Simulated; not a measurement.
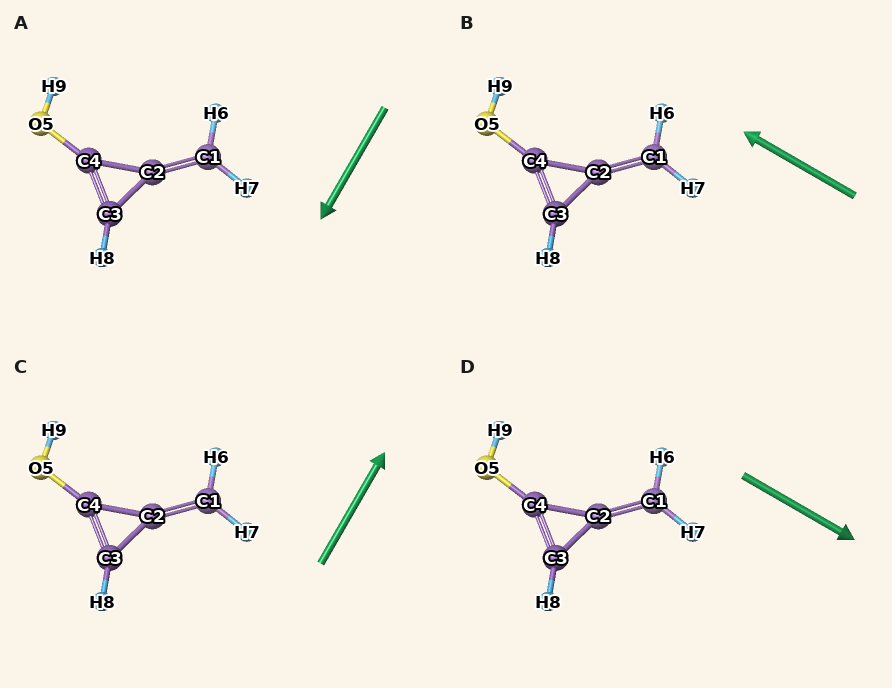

The same molecule four times, each with an arrow. The computed structure is the end point of a PBE0-D4/def2-TZVP optimisation. Method: RKS PBE0-D4/def2-TZVP.

**Which arrow points along the dipole moment, from the negative to the positive end?**

B. The dipole moment is 1.54 D; it points from the side of H7 to the side of H9 (the outermost atoms at the two ends).

The PBE0-D4/def2-TZVP relaxation behind this (9 atoms in its input) took 21 s of wall time on 2 threads of Arm Neoverse V2. The host was shared with other jobs. The program was a development build.
